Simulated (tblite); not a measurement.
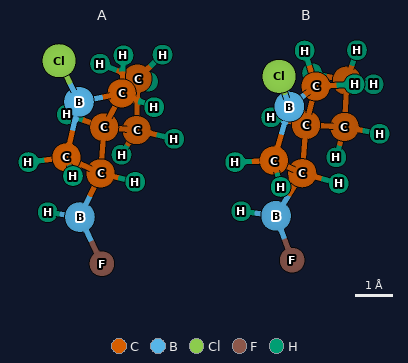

Two geometries of C$_{6}$H$_{12}$B$_{2}$ClF, drawn at one scale. One is the start of a relaxation, the other its converged end. The picture is a ball-and-stick view, seen from a free direction.

These are results of tblite, GFN2-xTB geometry optimisation, gas phase, not measurements. 

**Which geometry has the lower energy?**

Structure B is the relaxed one. An H atom moves most after the best rigid fit: 0.71 Å. Largest moves by element: H 0.71 Å, Cl 0.70 Å, F 0.39 Å, C 0.34 Å, B 0.29 Å. Among the contacts that change: B–Cl 1.824 → 1.696 Å, B–F 1.439 → 1.317 Å, C–H 1.135 → 1.095 Å, C–C 1.504 → 1.544 Å. Bond angles that change, for instance: H–C–H 115.4° → 106.0°, B–C–H 107.3° → 116.7°, C–C–C 105.3° → 112.8°. Among other motions, torsion angles change about C–C by about 25°. The energy falls by 1.106 eV in 94 geometry steps. The run took 0.69 s on 1 thread of Intel(R) Xeon(R) 6975P-C (shared host).
